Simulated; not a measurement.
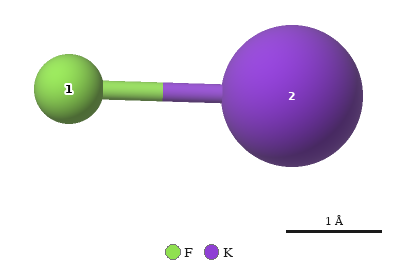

This is the input geometry for a relaxation of KF (coarse preliminary run). Style: ball-and-stick. Shown at a tilt.

The start comes from a force field.

Level of theory: RKS PBE-D4/def2-SVP.

Input
```yaml
crystal:
  periodic: [false, false, false]
  atoms:
    - {symbol: F, position_ang: [1.016400, -0.387500, 0.505700]}
    - {symbol: K, position_ang: [-0.986900, 0.327300, -0.501600]}
basis:
  gaussian: {orbitals: def2-SVP}
hamiltonian: {xc: pbe, dispersion: d4}
relax: {f_tol: 0.03, max_steps: 200}
```

Launched with:
```bash
dft run in.yaml --threads 2 --pin off --events-out ev --progress --plain --max-ram 32768MiB --backend cpu
```

> Predict the outcome.

After 3 geometry steps the energy has fallen by 0.165 eV. The largest force component goes from 1.2 to 0.012 eV/Å. The largest moves after the best rigid fit, 0.10 Å, are those of F1 and K2. Largest moves by element: K 0.10 Å, F 0.10 Å. Among the contacts that change: F1–K2 2.353 → 2.147 Å.

Final geometry:

```xyz
2

F     0.9285   -0.3561    0.4615
K    -0.8990    0.2959   -0.4574
```

The end point in the same view:

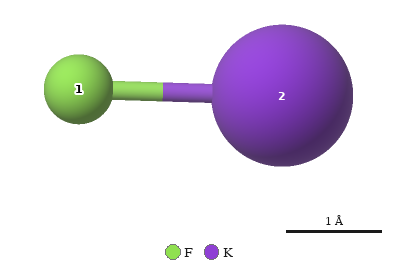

A run of the calculation behind this (2 atoms in its input) took 1.2 s of wall time on 2 threads (processor not recorded). The program was a development build.
